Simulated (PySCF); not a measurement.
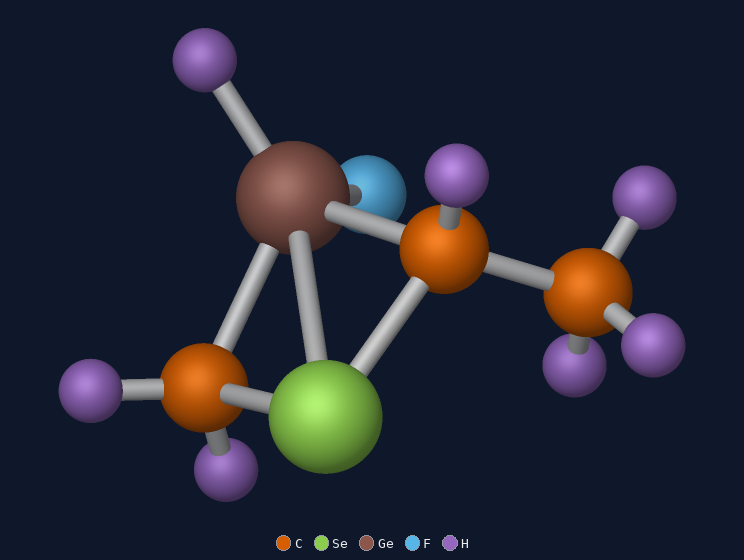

The computed structure is the end point of a GFN2-xTB optimisation. No frequency run is at hand to confirm it as a minimum. Properties computed with ωB97X-D/def2-SVPD, gas phase (PySCF 2.14.0). Excitations: vertical, linear response.

### Estimate the brightest of the 8 lowest singlets.

6.93 eV.

### Give the HOMO energy (Kohn–Sham orbital) at this level.

−8.27 eV.

### Estimate the mean static polarisability.

90.0 bohr³.

### Estimate the HOMO–LUMO gap.

9.16 eV.

The geometry is semi-empirical. Around Ge, Se such bond lengths and angles can be off by a tenth of an ångström or more and by several degrees, and values that hang on the shape move with them.

Time and hardware: the TDDFT wB97X-D/def2-SVPD run behind this (13 atoms in its input) took 99 s on one thread of Arm Neoverse N1, with a peak memory of 0.95 GiB. The host was shared with other jobs.
